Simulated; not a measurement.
# Ca on Pt(111): change of the work function

How does one ordered layer of Ca (fcc site) change the work function of Pt(111), and what dipole does each adsorbate carry?

Calculated with an electronic-structure code; plane-wave DFT, PBE, built-in PAW.

## 1. The structure

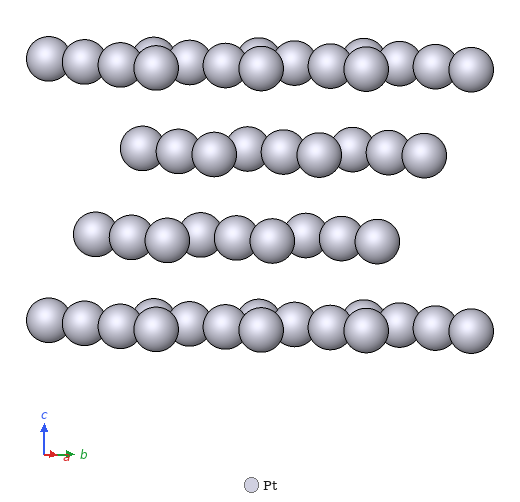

The cell as given, from the side, with the c axis up (platinum light grey). 3×3×1 cells are drawn. Some periodic images of atoms are drawn too.

The cell holds 4 atoms: 4 Pt. Cell: a = 2.772 Å, b = 2.772 Å, c = 24.790 Å, α = 90.0°, β = 90.0°, γ = 60.0°. Vacuum lies along c.

## 2. The clean slab

The bare slab comes first, as the zero from which every change is counted. The two lowest layers are held at bulk places and the upper ones relax. The dipole correction removes the false field that a one-sided slab makes across the periodic vacuum, so each face gets a flat vacuum level of its own.

Contents of input.yaml:

```yaml
crystal:
  lattice:
    - [2.7718585823, 0.0, 0.0]
    - [1.3859292911, 2.4004999479, 0.0]
    - [0.0, 0.0, 24.7896391657]
  atoms:
    - { symbol: Pt, position: [0.0, 0.0, 0.3630549013] }
    - { symbol: Pt, position: [0.3333333333, 0.3333333333, 0.4543516338] }
    - { symbol: Pt, position: [0.6666666667, 0.6666666667, 0.5456483662] }
    - { symbol: Pt, position: [0.0, 0.0, 0.6369450987] }
kpoints:
  mp_grid: { grid: [12, 12, 1] }
hamiltonian:
  xc: pbe
scf:
  occupations: { method: fermi_dirac, width: 0.1 }
  convergence: { dr2_threshold: 1.0e-08 }
efield:
  axis: 3
  dipole_correction: true
  ramp_position: 0.97
  ramp_width: 0.06
relax:
  f_tol: 0.02
  max_steps: 60
  constraints: [{ sites: [0, 1] }]
output:
  write_potential: true
  write_density: true
  volumetric_format: npy
```

The run is started by

```bash
dft run input.yaml --threads 4 --pin off --max-ram 6144MiB --backend cpu --events-out ev --progress --plain --runs-dir out
```

Numbers of over 12 decimals in the logs are rounded to 6 here.

The log of the run:

```text
Engine: dft, x86_64-unknown-linux-gnu
Pseudopotentials: kind: paw
Pseudopotential: Pt, paw, valence charge 18, recommended cutoff 420 eV (normal), Pt.paw
Functional definition: PBE
  parameter kappa = 0.804
  parameter beta = 0.066725
  exchange = pbe_x(kappa = kappa, mu = beta*pi^2/3)
  correlation = pbe_c(beta = beta)
Crystal: 4 atoms, lattice volume = 164.946 Å³
Basis set: ecut = 420 eV, 3263 PW (Γ), exchange–correlation on 40×40×360 points (8 copies of the dense FFT grid, shifted against one another)
Bands: 44, of which v1, the nominal top of the filled ones, is band 36 counted from 1 (35 counted from 0)
Symmetry: 6 space group operations
k-points: 19 of 144 (time reversal used)
Non-local potential: Pt, projectors of the file, l = 0: 3, l = 1: 2, l = 2: 2, l = 3: 1
PAW form: soft (Blöchl's): semilocal exchange-correlation on the pseudo side does not see the compensation charge
PAW one-centre angular grid: Pt, 590 points (default); XC on 64 Gauss nodes
Initial density: superposition of atomic densities (neutral atoms: chi_scale 0, normalization atom), corrected by the library's trained network
Initial wavefunctions: pseudopotential atomic-orbital guess
Functional: x = pbe(κ = 0.804, μ = 0.219515), c = pbe(β = 0.066725)
SCF iter   1: F=—  HF=-50090.991717 eV  |F-HF|=—  |Δ(HF+E_count)|=         —  Δρ=5.75e-3  dr2=3.09e-1  ethr=1.77e-3  p=0.000 e·Å  D=2.45e-13 V/Å  ΔV_dip=-0.00 eV  dr2_dipole=3.81e-7  V_vac-E_F(+/−)=5.23/5.23 eV  ⟨swp⟩=8.8  Hψ=3876  notcnv=0  defer=3
efield: sawtooth ramp at fractional position 0.9700 (set: `efield.ramp_position`, or a place that a band, a saddle search or an elastic batch's reference lends), width 0.0600; the density the first Hamiltonian is built on has a dipole p = 0.000 e·Å; the dipole correction subtracts the counter field D = 2.45e-13 V/Å, which shifts the + side's vacuum level by -0.00 eV against the − side's; the planar-averaged density in the ramp window peaks in size at 7.4e-6 e/Å³
preconditioner: auto → LDOS  [metal: Δε(μ)=0.021 eV  Ē_g=7.789 eV  σ=0.100 eV  W_gap=0.05  n_scr=18 (ndim 8)  ℏωp=18.3 eV  f_vac=0.582  D(μ)=6.47/eV (n_scr^D=38)  β→1.0]
SCF iter   2: F=—  HF=-50090.990101 eV  |F-HF|=—  |Δ(HF+E_count)|=   1.62e-3  Δρ=3.29e-3  dr2=3.42e-2  ethr=4.29e-4  p=-0.000 e·Å  D=-9.35e-6 V/Å  ΔV_dip=0.00 eV  dr2_dipole=9.83e-8  V_vac-E_F(+/−)=5.71/5.71 eV  ⟨swp⟩=2.5  Hψ=1067  notcnv=0  defer=17
SCF iter   3: F=—  HF=-50090.987449 eV  |F-HF|=—  |Δ(HF+E_count)|=   2.65e-3  Δρ=1.41e-3  dr2=2.98e-2  ethr=4.75e-5  p=0.000 e·Å  D=7.75e-6 V/Å  ΔV_dip=-0.00 eV  dr2_dipole=2.72e-8  V_vac-E_F(+/−)=5.60/5.60 eV  ⟨swp⟩=2.6  Hψ=1528  notcnv=0  defer=17
SCF iter   4: F=—  HF=-50090.985225 eV  |F-HF|=—  |Δ(HF+E_count)|=   2.22e-3  Δρ=6.04e-4  dr2=1.66e-3  ethr=4.14e-5  p=-0.000 e·Å  D=-5.49e-7 V/Å  ΔV_dip=0.00 eV  dr2_dipole=9.84e-11  V_vac-E_F(+/−)=5.69/5.69 eV  ⟨swp⟩=2.1  Hψ=1183  notcnv=0  defer=17
SCF iter   5: F=—  HF=-50090.985132 eV  |F-HF|=—  |Δ(HF+E_count)|=   9.30e-5  Δρ=2.71e-4  dr2=8.45e-5  ethr=2.30e-6  p=-0.000 e·Å  D=-3.79e-7 V/Å  ΔV_dip=0.00 eV  dr2_dipole=9.16e-10  V_vac-E_F(+/−)=5.68/5.68 eV  ⟨swp⟩=2.7  Hψ=1289  notcnv=0  defer=17
SCF iter   6: F=—  HF=-50090.985170 eV  |F-HF|=—  |Δ(HF+E_count)|=   3.86e-5  Δρ=4.16e-5  dr2=6.88e-6  ethr=1.17e-7  p=-0.000 e·Å  D=-3.58e-7 V/Å  ΔV_dip=0.00 eV  dr2_dipole=3.87e-10  V_vac-E_F(+/−)=5.66/5.66 eV  ⟨swp⟩=2.3  Hψ=1268  notcnv=0  defer=17
SCF iter   7: F=—  HF=-50090.985173 eV  |F-HF|=—  |Δ(HF+E_count)|=   2.69e-6  Δρ=1.19e-5  dr2=1.40e-7  ethr=9.56e-9  p=-0.000 e·Å  D=-6.46e-8 V/Å  ΔV_dip=0.00 eV  dr2_dipole=8.82e-11  V_vac-E_F(+/−)=5.66/5.66 eV  ⟨swp⟩=2.1  Hψ=1242  notcnv=0  defer=15
SCF iter   8: F=-50090.985173 eV  HF=-50090.985173 eV  |F-HF|=5.50e-8  |Δ(HF+E_count)|=   2.84e-7  Δρ=3.95e-6  dr2=8.82e-9  ethr=1.39e-11  p=0.000 e·Å  D=2.49e-9 V/Å  ΔV_dip=-0.00 eV  dr2_dipole=1.15e-11  V_vac-E_F(+/−)=5.66/5.66 eV  ⟨swp⟩=8.6  Hψ=6852  notcnv=0
SCF 1 converged in 8 iterations: F = -50090.985173 eV  dr2 = 8.82e-9
  greatest PAW one-centre occupation: 1.000 electrons in one spin orbital (limit 2), on the Pt atom at site 2 (counted from 0), in its partial waves of l = 0
relax step   1: F+E_penalty+E_count = -50090.98517332 eV  Δ(F+E_penalty+E_count) = +0.000e0 eV  max|allowed force component| = 4.882e-1 eV/Å  Δτ_max = 0.0000 Å  (8 SCF iters, accepted)
Initial density: handed on by an earlier stage of this run
Initial wavefunctions: those handed on with the density
iter 1 solved again at ethr=6.41e-4 eV; its pass at ethr=3.10e-3 eV (dr2=4.62e-1 eV) is discarded
SCF iter   1: F=—  HF=-50091.029104 eV  |F-HF|=—  |Δ(HF+E_count)|=         —  Δρ=1.16e-2  dr2=4.80e-1  ethr=6.41e-4  p=0.000 e·Å  D=2.72e-7 V/Å  ΔV_dip=-0.00 eV  dr2_dipole=1.45e-1  V_vac-E_F(+/−)=5.71/5.71 eV  ⟨swp⟩=1.3  Hψ=3370  notcnv=0  defer=8
efield: sawtooth ramp at fractional position 0.9700 (set: `efield.ramp_position`, or a place that a band, a saddle search or an elastic batch's reference lends), width 0.0600; the density the first Hamiltonian is built on has a dipole p = 0.000 e·Å; the dipole correction subtracts the counter field D = 2.72e-7 V/Å, which shifts the + side's vacuum level by -0.00 eV against the − side's; the planar-averaged density in the ramp window peaks in size at 3.0e-6 e/Å³
preconditioner: auto → LDOS  [metal: Δε(μ)=0.019 eV  Ē_g=7.721 eV  σ=0.100 eV  W_gap=0.05  n_scr=18 (ndim 8)  ℏωp=18.3 eV  f_vac=0.575  D(μ)=6.64/eV (n_scr^D=50)  β→1.0]
SCF iter   2: F=—  HF=-50091.023854 eV  |F-HF|=—  |Δ(HF+E_count)|=   5.25e-3  Δρ=5.67e-3  dr2=1.45e-1  ethr=6.41e-4  p=0.004 e·Å  D=4.87e-3 V/Å  ΔV_dip=-0.12 eV  dr2_dipole=2.41e-2  V_vac-E_F(+/−)=5.55/5.67 eV  ⟨swp⟩=2.2  Hψ=1413  notcnv=0  defer=8
SCF iter   3: F=—  HF=-50091.004022 eV  |F-HF|=—  |Δ(HF+E_count)|=   1.98e-2  Δρ=2.86e-3  dr2=4.20e-2  ethr=2.02e-4  p=-0.007 e·Å  D=-7.20e-3 V/Å  ΔV_dip=0.18 eV  dr2_dipole=8.42e-5  V_vac-E_F(+/−)=5.86/5.68 eV  ⟨swp⟩=2.5  Hψ=1442  notcnv=0  defer=8
SCF iter   4: F=—  HF=-50090.997102 eV  |F-HF|=—  |Δ(HF+E_count)|=   6.92e-3  Δρ=9.64e-4  dr2=2.01e-3  ethr=5.84e-5  p=-0.003 e·Å  D=-3.38e-3 V/Å  ΔV_dip=0.08 eV  dr2_dipole=4.64e-5  V_vac-E_F(+/−)=5.76/5.68 eV  ⟨swp⟩=2.2  Hψ=1278  notcnv=0  defer=9
SCF iter   5: F=—  HF=-50090.996552 eV  |F-HF|=—  |Δ(HF+E_count)|=   5.49e-4  Δρ=2.91e-4  dr2=3.62e-4  ethr=2.79e-6  p=-0.003 e·Å  D=-2.80e-3 V/Å  ΔV_dip=0.07 eV  dr2_dipole=2.93e-5  V_vac-E_F(+/−)=5.74/5.68 eV  ⟨swp⟩=2.4  Hψ=1502  notcnv=0  defer=14
[...]
SCF iter   5: F=—  HF=-50091.007553 eV  |F-HF|=—  |Δ(HF+E_count)|=   1.07e-4  Δρ=1.80e-4  dr2=2.14e-4  ethr=1.16e-6  p=-0.001 e·Å  D=-7.97e-4 V/Å  ΔV_dip=0.02 eV  dr2_dipole=3.83e-6  V_vac-E_F(+/−)=5.69/5.67 eV  ⟨swp⟩=3.1  Hψ=1402  notcnv=0  defer=18
SCF iter   6: F=—  HF=-50091.007551 eV  |F-HF|=—  |Δ(HF+E_count)|=   1.86e-6  Δρ=9.20e-5  dr2=5.87e-5  ethr=2.97e-7  p=-0.001 e·Å  D=-1.00e-3 V/Å  ΔV_dip=0.02 eV  dr2_dipole=6.28e-8  V_vac-E_F(+/−)=5.70/5.67 eV  ⟨swp⟩=1.1  Hψ=836  notcnv=0  defer=18
SCF iter   7: F=—  HF=-50091.007561 eV  |F-HF|=—  |Δ(HF+E_count)|=   1.05e-5  Δρ=3.49e-5  dr2=1.06e-5  ethr=8.15e-8  p=-0.001 e·Å  D=-1.10e-3 V/Å  ΔV_dip=0.03 eV  dr2_dipole=8.94e-8  V_vac-E_F(+/−)=5.70/5.67 eV  ⟨swp⟩=1.3  Hψ=850  notcnv=0  defer=18
SCF iter   8: F=—  HF=-50091.007542 eV  |F-HF|=—  |Δ(HF+E_count)|=   1.95e-5  Δρ=1.21e-5  dr2=9.32e-7  ethr=1.47e-8  p=-0.001 e·Å  D=-1.07e-3 V/Å  ΔV_dip=0.03 eV  dr2_dipole=4.25e-9  V_vac-E_F(+/−)=5.70/5.67 eV  ⟨swp⟩=1.3  Hψ=861  notcnv=0  defer=18
SCF iter   9: F=—  HF=-50091.007565 eV  |F-HF|=—  |Δ(HF+E_count)|=   2.35e-5  Δρ=4.45e-6  dr2=4.80e-8  ethr=1.29e-9  p=-0.001 e·Å  D=-1.05e-3 V/Å  ΔV_dip=0.03 eV  dr2_dipole=2.20e-11  V_vac-E_F(+/−)=5.70/5.67 eV  ⟨swp⟩=2.0  Hψ=1208  notcnv=0  defer=17
SCF iter  10: F=-50091.007565 eV  HF=-50091.007565 eV  |F-HF|=8.50e-9  |Δ(HF+E_count)|=   3.09e-8  Δρ=1.25e-6  dr2=6.42e-9  ethr=1.39e-11  p=-0.001 e·Å  D=-1.05e-3 V/Å  ΔV_dip=0.03 eV  dr2_dipole=6.74e-10  V_vac-E_F(+/−)=5.70/5.67 eV  ⟨swp⟩=10.8  Hψ=6133  notcnv=0
SCF 3 converged in 10 iterations: F = -50091.007565 eV  dr2 = 6.42e-9
relax step   3: F+E_penalty+E_count = -50091.00756550 eV  Δ(F+E_penalty+E_count) = -1.103e-2 eV  max|allowed force component| = 7.115e-2 eV/Å  Δτ_max = 0.0918 Å  (10 SCF iters, accepted)
SCF iter   1: F=—  HF=-50091.008202 eV  |F-HF|=—  |Δ(HF+E_count)|=         —  Δρ=8.74e-4  dr2=5.06e-3  ethr=8.17e-5  p=-0.001 e·Å  D=-1.05e-3 V/Å  ΔV_dip=0.03 eV  dr2_dipole=1.69e-3  V_vac-E_F(+/−)=5.70/5.68 eV  ⟨swp⟩=2.1  Hψ=1462  notcnv=0  defer=18
efield: sawtooth ramp at fractional position 0.9700 (set: `efield.ramp_position`, or a place that a band, a saddle search or an elastic batch's reference lends), width 0.0600; the density the first Hamiltonian is built on has a dipole p = -0.001 e·Å; the dipole correction subtracts the counter field D = -1.05e-3 V/Å, which shifts the + side's vacuum level by +0.03 eV against the − side's; the planar-averaged density in the ramp window peaks in size at 2.0e-6 e/Å³
preconditioner: auto → LDOS  [metal: Δε(μ)=0.023 eV  Ē_g=7.759 eV  σ=0.100 eV  W_gap=0.06  n_scr=18 (ndim 8)  ℏωp=18.3 eV  f_vac=0.578  D(μ)=6.69/eV (n_scr^D=50)  β→1.0]
SCF iter   2: F=—  HF=-50091.008105 eV  |F-HF|=—  |Δ(HF+E_count)|=   9.76e-5  Δρ=3.88e-4  dr2=1.13e-3  ethr=7.03e-6  p=-0.001 e·Å  D=-6.34e-4 V/Å  ΔV_dip=0.02 eV  dr2_dipole=3.13e-4  V_vac-E_F(+/−)=5.69/5.67 eV  ⟨swp⟩=2.1  Hψ=1263  notcnv=0  defer=18
SCF iter   3: F=—  HF=-50091.008016 eV  |F-HF|=—  |Δ(HF+E_count)|=   8.92e-5  Δρ=2.54e-4  dr2=3.19e-4  ethr=1.57e-6  p=-0.002 e·Å  D=-1.78e-3 V/Å  ΔV_dip=0.04 eV  dr2_dipole=1.14e-6  V_vac-E_F(+/−)=5.72/5.67 eV  ⟨swp⟩=2.1  Hψ=1334  notcnv=0  defer=18
SCF iter   4: F=—  HF=-50091.007965 eV  |F-HF|=—  |Δ(HF+E_count)|=   5.06e-5  Δρ=5.52e-5  dr2=1.73e-5  ethr=4.43e-7  p=-0.001 e·Å  D=-1.25e-3 V/Å  ΔV_dip=0.03 eV  dr2_dipole=8.32e-7  V_vac-E_F(+/−)=5.70/5.67 eV  ⟨swp⟩=2.6  Hψ=1384  notcnv=0  defer=18
SCF iter   5: F=—  HF=-50091.007946 eV  |F-HF|=—  |Δ(HF+E_count)|=   1.97e-5  Δρ=2.60e-5  dr2=4.55e-6  ethr=2.40e-8  p=-0.001 e·Å  D=-1.28e-3 V/Å  ΔV_dip=0.03 eV  dr2_dipole=1.21e-7  V_vac-E_F(+/−)=5.70/5.67 eV  ⟨swp⟩=2.7  Hψ=1356  notcnv=0  defer=18
SCF iter   6: F=—  HF=-50091.007983 eV  |F-HF|=—  |Δ(HF+E_count)|=   3.73e-5  Δρ=1.36e-5  dr2=1.33e-6  ethr=6.32e-9  p=-0.001 e·Å  D=-1.27e-3 V/Å  ΔV_dip=0.03 eV  dr2_dipole=2.86e-9  V_vac-E_F(+/−)=5.70/5.67 eV  ⟨swp⟩=1.2  Hψ=826  notcnv=0  defer=18
SCF iter   7: F=—  HF=-50091.007983 eV  |F-HF|=—  |Δ(HF+E_count)|=   1.03e-7  Δρ=5.22e-6  dr2=2.29e-7  ethr=1.84e-9  p=-0.001 e·Å  D=-1.26e-3 V/Å  ΔV_dip=0.03 eV  dr2_dipole=3.74e-9  V_vac-E_F(+/−)=5.70/5.67 eV  ⟨swp⟩=1.2  Hψ=830  notcnv=0  defer=18
SCF iter   8: F=—  HF=-50091.007983 eV  |F-HF|=—  |Δ(HF+E_count)|=   2.13e-8  Δρ=1.99e-6  dr2=1.78e-8  ethr=3.19e-10  p=-0.001 e·Å  D=-1.27e-3 V/Å  ΔV_dip=0.03 eV  dr2_dipole=2.51e-10  V_vac-E_F(+/−)=5.70/5.67 eV  ⟨swp⟩=1.3  Hψ=909  notcnv=0  defer=18
SCF iter   9: F=-50091.007983 eV  HF=-50091.007983 eV  |F-HF|=3.22e-9  |Δ(HF+E_count)|=   1.65e-8  Δρ=5.77e-7  dr2=7.86e-10  ethr=1.39e-11  p=-0.001 e·Å  D=-1.27e-3 V/Å  ΔV_dip=0.03 eV  dr2_dipole=3.23e-12  V_vac-E_F(+/−)=5.70/5.67 eV  ⟨swp⟩=9.9  Hψ=5733  notcnv=0
SCF 4 converged in 9 iterations: F = -50091.007983 eV  dr2 = 7.86e-10
relax step   4: F+E_penalty+E_count = -50091.00798290 eV  Δ(F+E_penalty+E_count) = -4.174e-4 eV  max|allowed force component| = 3.488e-4 eV/Å  Δτ_max = 0.0131 Å  (9 SCF iters, accepted)
NSCF: frozen V_eff on 19 k-points
the band table was solved once a step of the walk had ended and its energy, with any forces and stress, was formed, with the checks that follow a solve (4584 applications of the Hamiltonian). They found nothing against the state; the energy, forces and stress were not computed again (output.eigenvalues in the input reference)
SCF converged after 9 iterations
Free energy (F): -50091.007983 eV
Harris-Foulkes:  -50091.007983 eV  (|F-HF|=3.22e-9)
Internal energy: -50090.790083 eV  (E = F + TS)
E sigma→0 (E₀):  -50090.899033 eV
Entropy (-TS):   -0.217900 eV (-54.475 meV/atom)
Fermi energy:    4.900471 eV
Dipole field:    D = -0.001268 V/Å  (p = -0.001156 e·Å, saw-weighted, corrected)
Work function:   Φ+ = 5.7030 eV   Φ− = 5.6716 eV
Levels:          The Fermi level and band energies are counted from a zero that moves with the ramp; work functions are not
--- Per-component energies (eV) ---
  E_band       = -1818.910558
  E_kinetic    = 2546.761398
  E_local      = -123966.042189  (includes V_loc(G=0)·N_el)
  E_nonlocal   = 800.189995
  E_hartree    = 60581.100997
  E_xc         = -1044.614578
  E_vxc        = -1207.827318  (∫ρ·V_xc dr)
  E_paw        = -37816.082998  (= ΣΔE_a)
  E_vpaw       = -1154.195293  (= ΣTr[D̂ρ^β])
  E_aug_tail   = 0.000812  (compensation charges beyond the density's cutoff)
  E_efield     = 0.000001  (sawtooth field / dipole correction)
  E_vefield    = 0.003641  (∫n·V_field dr)
  E_ewald      = 48807.896479
  E_smearing   = -0.217900  (= −TS)
  E_closure    = 0.000000  (closes the sum)
  Σ components = -50091.007983   (vs F -50091.007983, Δ=0.00e0)
--- Forces (eV/Å), atoms counted from 1 ---
  atom   1  Pt    -0.00000000    -0.00000000    -0.48014114
  atom   2  Pt     0.00000000    -0.00000000     0.47992543
  atom   3  Pt    -0.00000000    -0.00000000     0.00034883
  atom   4  Pt     0.00000000     0.00000000    -0.00014207
  max |Σ_I F_I| component: 8.96e-6 eV/Å
--- Band table (eV; the first three rows and the last of 19) ---
  k-point 0: bands = [... 32 lower, 3.3721, 3.7295, 3.7295, 4.4538, 4.4538, 4.4677, 4.8736, 4.8736, ... 4 higher]
  k-point 1: bands = [... 32 lower, 3.2564, 3.5694, 3.7370, 3.8498, 4.2372, 4.4477, 4.8839, 5.4119, ... 4 higher]
  k-point 2: bands = [... 32 lower, 3.0456, 3.1540, 3.4980, 3.7132, 4.4250, 4.6025, 4.9064, 6.3631, ... 4 higher]
  k-point 18: bands = [... 32 lower, 4.2535, 4.5924, 4.6084, 4.6216, 9.8513, 9.8824, 9.8903, 10.6257, ... 4 higher]
--- Relaxed structure (4 steps of the walk, 4 accepted, 0 SCFs on fresh bases) ---
  F+E_penalty+E_count = -50091.00798290 eV   max|allowed force component| = 3.488e-4 eV/Å
  atoms:
    - { symbol: Pt, position: [0.0, 0.0, 0.363055] }
    - { symbol: Pt, position: [0.333333, 0.333333, 0.454352] }
    - { symbol: Pt, position: [0.666667, 0.666667, 0.547405] }
    - { symbol: Pt, position: [1.7860744024394273e-18, -8.930372012197117e-19, 0.641619] }
```

Elapsed: 11 s, on 4 threads of Intel Xeon 6975P-C (Granite Rapids), shared host; peak memory 0.57 GiB; 41 s of CPU time.

The steps of the relaxation:

```
step  energy less that of the first step (eV)  largest force component (eV/Å)
   1                                   0.0000                          0.4882
   2                                  -0.0114                          0.3306
   3                                  -0.0224                          0.0711
   4                                  -0.0228                          0.0003
```

Forces are held to the 6 operations that the run works with; a distortion that breaks them can't arise in this run.

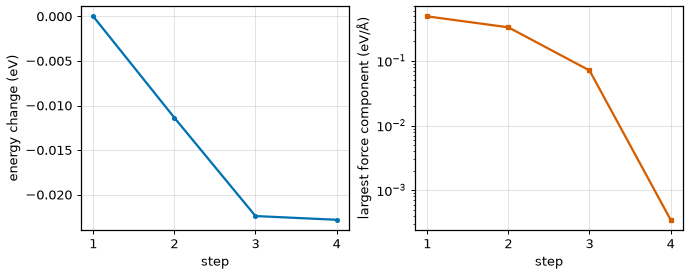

Energy and largest force along the relaxation.

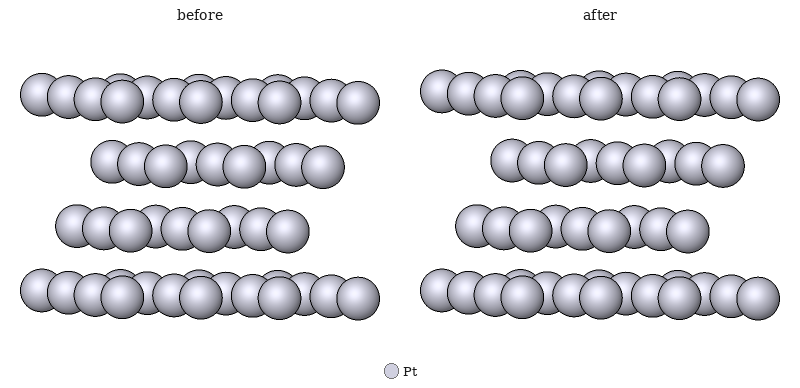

The structure before and after the relaxation, drawn at the same scale.

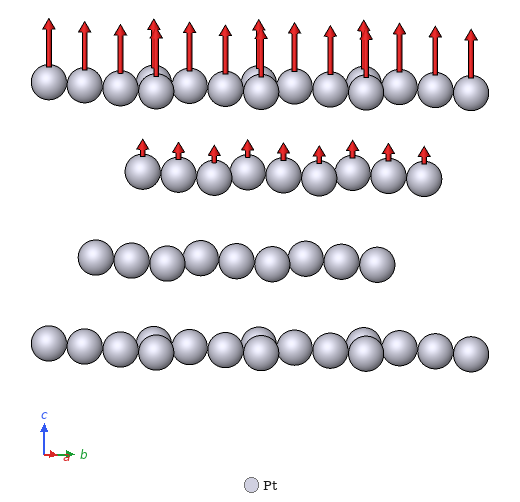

Displacements in the relaxation, exaggerated; the longest in the cell stands for 0.12 Å. 3×3×1 cells are drawn. Some periodic images of atoms are drawn too.

The atoms that moved most (Å):

```
atom     dx     dy     dz  length
 Pt4  0.000  0.000  0.116   0.116
 Pt3  0.000  0.000  0.044   0.044
```

Numbers from this step:

| Quantity | Value |
| --- | --- |
| energy at zero smearing | -50090.8990 eV |
| work function, upper face | 5.703 eV |
| work function, lower face | 5.672 eV |
| dipole along the normal | -0.001156 e·Å |
| step between the vacuum levels | 0.03144 eV |

Running mean over 2.263 Å of the planar mean; the ramp of the sawtooth is left out. Electron's electrostatic potential energy less the Fermi level against z:

```
z (Å)  electron's electrostatic potential energy less the Fermi level (eV)
    4                                                                 5.67
    5                                                                 5.67
    6                                                                 5.61
    7                                                                 4.60
    8                                                                -4.97
    9                                                                -11.6
   10                                                                -12.1
   11                                                                -12.2
   12                                                                -11.8
   13                                                                -11.9
   14                                                                -11.8
   15                                                                -11.2
   16                                                                -11.3
   17                                                                -3.69
   18                                                                 4.90
   19                                                                 5.66
   20                                                                 5.70
   21                                                                 5.70
```

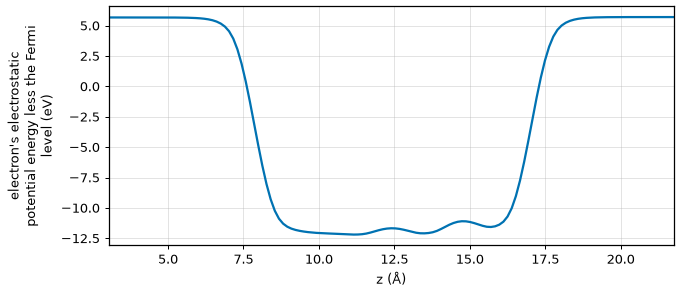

Electron's electrostatic potential energy less the Fermi level against z.

The relaxation took 4 steps and lowered the energy by 0.023 eV; the largest force on the free atoms ends at 3.5e-4 eV/Å.

The work function of the upper face is 5.70 eV.

[end of part 1 of 2]

[Logs are printed without paths, hosts, clocks, repeated set-up lines and the standing remarks that a program may print on its own settings, such as how far it seeks lower states.]

[Hosts, paths, dates, database ids (printed as entryN), source tags and the programs' standing remarks are cut or masked in the printed files.]

[Maps of the electrostatic potential energy from the program leave out the sawtooth potential of an applied field or a dipole correction, so their vacuum need not be flat; planar profiles and work functions include it.]
